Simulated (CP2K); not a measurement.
**GeSiH3ClO (SMILES [SiH3][O][Ge][Cl]) at PBE/DZVP-MOLOPT-SR-GTH (core potential)**

Aim: the vertical singlet–triplet gap of GeSiH3ClO at PBE/DZVP-MOLOPT-SR-GTH (core potential), from 2 runs. 

Program for the calculation: CP2K 2026.2.

1 further run of the same task is left out (set aside as unsound or not needed).

**1. The structure to begin with**

GeSiH3ClO: 7 atoms, total charge 0, spin state singlet. As SMILES, `[SiH3][O][Ge][Cl]`. Geometry: relaxed at PBE0-D4/def2-TZVP. This is one conformer, not always the lowest.

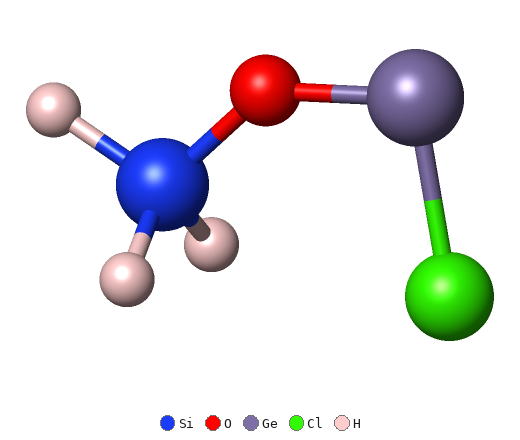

Viewed from a chosen angle; silicon blue, oxygen red, germanium purple, chlorine green, hydrogen pink.

**2. The energy at PBE/DZVP-MOLOPT-SR-GTH (core potential)**

Contents of run.inp:

```
&GLOBAL
  PROJECT_NAME run
  RUN_TYPE ENERGY
  PRINT_LEVEL MEDIUM
&END GLOBAL

&FORCE_EVAL
  METHOD QUICKSTEP
  &DFT
    BASIS_SET_FILE_NAME BASIS_MOLOPT
    POTENTIAL_FILE_NAME GTH_POTENTIALS
    ! Quickstep
    &QS
      METHOD GPW
      EPS_DEFAULT 1.0E-10
    &END QS
    &MGRID
      CUTOFF 400
      REL_CUTOFF 50
      NGRIDS 4
    &END MGRID
    ! no periodic images
    &POISSON
      PERIODIC NONE
      POISSON_SOLVER MULTIPOLE
    &END POISSON
    &SCF
      SCF_GUESS ATOMIC
      EPS_SCF 1.0E-06
      MAX_SCF 100
      ADDED_MOS 10
      &DIAGONALIZATION
        ALGORITHM STANDARD
      &END DIAGONALIZATION
      &MIXING
        METHOD PULAY_MIXING
        ALPHA 0.2
        NBUFFER 4
      &END MIXING
    &END SCF
    ! exchange and correlation
    &XC
      &XC_FUNCTIONAL PBE
      &END XC_FUNCTIONAL
    &END XC
    ! extra output
    &PRINT
      &MOMENTS
        PERIODIC F
        REFERENCE COM
        MAX_MOMENT 1
      &END MOMENTS
      &MO ON
        ENERGIES T
        OCCUPATION_NUMBERS T
        NDIGITS 6
        &EACH
          QS_SCF 0
        &END EACH
        ADD_LAST NUMERIC
      &END MO
      &HIRSHFELD OFF
      &END HIRSHFELD
    &END PRINT
  &END DFT
  &SUBSYS
    ! box in angstrom
    &CELL
      ABC 9.1 10.6 11.2
      PERIODIC NONE
    &END CELL
    &COORD
      UNIT bohr
      Si     0.3484655     1.2551561    -1.1606698
      O      0.8210860    -1.8131922    -0.7819687
      Ge     0.1447530    -4.1874441     1.4681282
      Cl    -1.8742304    -1.8804665     4.3040402
      H      1.5040330     1.9755197    -3.6118335
      H     -2.3978735     1.8237747    -1.2156608
      H      1.5697955     2.6981510     0.9116039
    &END COORD
    &TOPOLOGY
      &CENTER_COORDINATES
      &END CENTER_COORDINATES
    &END TOPOLOGY
    &KIND Si
      BASIS_SET DZVP-MOLOPT-SR-GTH-q4
      POTENTIAL GTH-PBE-q4
    &END KIND
    &KIND O
      BASIS_SET DZVP-MOLOPT-SR-GTH-q6
      POTENTIAL GTH-PBE-q6
    &END KIND
    &KIND Ge
      BASIS_SET DZVP-MOLOPT-SR-GTH-q4
      POTENTIAL GTH-PBE-q4
    &END KIND
    &KIND Cl
      BASIS_SET DZVP-MOLOPT-SR-GTH-q7
      POTENTIAL GTH-PBE-q7
    &END KIND
    &KIND H
      BASIS_SET DZVP-MOLOPT-SR-GTH-q1
      POTENTIAL GTH-PBE-q1
    &END KIND
  &END SUBSYS
&END FORCE_EVAL
```

Run with:

```
$ OMP_NUM_THREADS=1 cp2k.psmp -i run.inp > run.out 2>&1
```

What it wrote:

```text
CP2K| version string:                                       CP2K version 2026.2
[...]
 GLOBAL| Method name                                                        CP2K
[...]
 GLOBAL| Run type                                                         ENERGY
[...]
 DFT| Spin restricted Kohn-Sham (RKS) calculation                            RKS
 DFT| Multiplicity                                                             1
[...]
 DFT| Charge                                                                   0
[...]
 FUNCTIONAL| PBE:
 QS| Method:                                                                 GPW
[...]
 QS| Density cutoff [a.u.]:                                                200.0
[...]
 QS| Relative density cutoff [a.u.]:                                        25.0
[...]
                             - Atoms:                                          7
[...]
                             - Spherical basis functions:                     67
[...]
 Number of electrons:                                                         24
[...]
     1 NoMix/Diag. 0.20E+00    4.3     1.20532164       -40.1538080810 -4.02E+01
[...]
    21 Pulay/Diag. 0.20E+00    4.8     0.00000063       -40.6730641644  4.84E-06
  *** SCF run converged in    21 steps ***
[...]
  Overlap energy of the core charge distribution:               0.00000016269176
  Self energy of the core charge distribution:                -98.08775338182150
  Core Hamiltonian energy:                                     25.34229126554856
  Hartree energy:                                              41.90493129964840
  Exchange-correlation energy:                                 -9.83253351050493
  Total energy:                                               -40.67306416443770
[...]
                     Mulliken Population Analysis
 #  Atom  Element  Kind  Atomic population                           Net charge
       1     Si       1          3.927420                              0.072580
       2     O        2          6.575289                             -0.575289
       3     Ge       3          3.361573                              0.638427
       4     Cl       4          7.298014                             -0.298014
       5     H        5          0.944708                              0.055292
       6     H        5          0.946669                              0.053331
       7     H        5          0.946327                              0.053673
 # Total charge                             24.000000                  0.000000
[...]
  Dipole moment [Debye]
    X=  0.6106668E+00 Y= -0.1138707E+01 Z= -0.6386963E+00  Total=      1.4413536
 ENERGY| Total FORCE_EVAL ( QS ) energy [hartree]            -40.673064164437697
[...]
```

Wall time 1.7 min (1 thread of Intel Xeon at 2.50GHz (Skylake/Cascade Lake), shared host); peak memory 1.2 GiB.

**3. The triplet, same level**

Contents of run.inp:

```
&global
 project run
 run_type ENERGY
 print_level MEDIUM
&end

&force_eval
 method Quickstep
 &dft
  basis_set_file_name BASIS_MOLOPT
  potential_file_name GTH_POTENTIALS
  multiplicity 3
  lsd T
  &qs
   method GPW
   eps_default 1.0E-10
  &end
  &mgrid
   cutoff 400
   rel_cutoff 50
   ngrids 4
  &end
  &poisson
   periodic NONE
   poisson_solver MULTIPOLE
  &end
  &scf
   scf_guess ATOMIC
   eps_scf 1.0E-05
   max_scf 40
   &ot
    minimizer DIIS
    preconditioner FULL_ALL
   &end
   &outer_scf
    eps_scf 1.0E-05
    max_scf 2
   &end
  &end
  &xc
   &xc_functional PBE
   &end
  &end
  &print
   &moments
    periodic F
    reference COM
    max_moment 1
   &end
   &mo_cubes
    nlumo 2
    nhomo -1
    write_cube F
   &end
   &hirshfeld OFF
   &end
  &end
 &end
 &subsys
  &cell
   abc 9.1 10.6 11.2
   periodic NONE
  &end
  &coord
   Si     4.953500     6.358250     4.802650
   O      5.203600     4.734550     5.003050
   Ge     4.845700     3.478150     6.193750
   Cl     3.777300     4.698950     7.694450
   H      5.565000     6.739450     3.505550
   H      3.500200     6.659150     4.773550
   H      5.599800     7.121850     5.899250
  &end
  &kind Si
   basis_set DZVP-MOLOPT-SR-GTH-q4
   potential GTH-PBE-q4
  &end
  &kind O
   basis_set DZVP-MOLOPT-SR-GTH-q6
   potential GTH-PBE-q6
  &end
  &kind Ge
   basis_set DZVP-MOLOPT-SR-GTH-q4
   potential GTH-PBE-q4
  &end
  &kind Cl
   basis_set DZVP-MOLOPT-SR-GTH-q7
   potential GTH-PBE-q7
  &end
  &kind H
   basis_set DZVP-MOLOPT-SR-GTH-q1
   potential GTH-PBE-q1
  &end
 &end
&end
```

Run with:

```
$ OMP_NUM_THREADS=1 cp2k.psmp run.inp > run.out
```

What it wrote:

```text
CP2K| version string:                                       CP2K version 2026.2
[...]
 GLOBAL| Method name                                                        CP2K
[...]
 GLOBAL| Run type                                                         ENERGY
[...]
 DFT| Spin unrestricted (spin-polarized) Kohn-Sham calculation               UKS
 DFT| Multiplicity                                                             3
[...]
 DFT| Charge                                                                   0
[...]
 FUNCTIONAL| PBE:
 QS| Method:                                                                 GPW
[...]
 QS| Density cutoff [a.u.]:                                                200.0
[...]
 QS| Relative density cutoff [a.u.]:                                        25.0
[...]
                             - Atoms:                                          7
[...]
                             - Spherical basis functions:                     67
[...]
 Number of electrons:                                                         13
[...]
     1 OT DIIS     0.15E+00    7.7     0.09812251       -38.4594887200 -3.85E+01
[...]
    29 OT DIIS     0.15E+00    8.6     0.00000875       -40.5517031907 -6.87E-08
  *** SCF run converged in    29 steps ***
[...]
  Overlap energy of the core charge distribution:               0.00000016269174
  Self energy of the core charge distribution:                -98.08775338182150
  Core Hamiltonian energy:                                     25.34854363354482
  Hartree energy:                                              42.02171830030274
  Exchange-correlation energy:                                 -9.83421190546000
  Total energy:                                               -40.55170319074219
[...]
                     Mulliken Population Analysis
 #  Atom  Element  Kind  Atomic population (alpha,beta) Net charge  Spin moment
       1     Si       1         1.971639     1.942113     0.086247     0.029526
       2     O        2         3.342342     3.231485    -0.573827     0.110857
       3     Ge       3         2.513721     0.968776     0.517503     1.544946
       4     Cl       4         3.749042     3.443992    -0.193034     0.305050
       5     H        5         0.474394     0.468883     0.056724     0.005511
       6     H        5         0.474435     0.472300     0.053265     0.002136
       7     H        5         0.474426     0.472452     0.053121     0.001974
 # Total charge and spin       13.000000    11.000000    -0.000000     2.000000
[...]
  Dipole moment [Debye]
    X=  0.3564520E+00 Y= -0.1120425E+01 Z= -0.1912409E+00  Total=      1.1912112
[...]
 HOMO - LUMO gap [eV] :    0.939172
 ENERGY| Total FORCE_EVAL ( QS ) energy [hartree]            -40.551703190742188
[...]
```

It took 4.2 min on 1 thread of Intel Xeon at 2.50GHz (Skylake/Cascade Lake), shared host; peak memory 1.1 GiB.

**4. Results**

Level: PBE/DZVP-MOLOPT-SR-GTH (core potential).

| quantity | value |
| --- | --- |
| singlet: total energy | -40.67306 Eh |
| singlet: dipole moment | 1.44 D |
| singlet: HOMO energy | -6.96 eV |
| singlet: LUMO energy | -3.11 eV |
| singlet: HOMO–LUMO gap | 3.85 eV |
| triplet: total energy | -40.55170 Eh |
| triplet: dipole moment | 1.19 D |
| triplet: HOMO energy (highest over α and β) | -3.78 eV |
| triplet: ⟨S²⟩ | 2.003 |
| vertical energy of the triplet above the singlet | 3.302 eV |

At this shape the triplet lies 3.30 eV (319 kJ/mol) above the singlet.
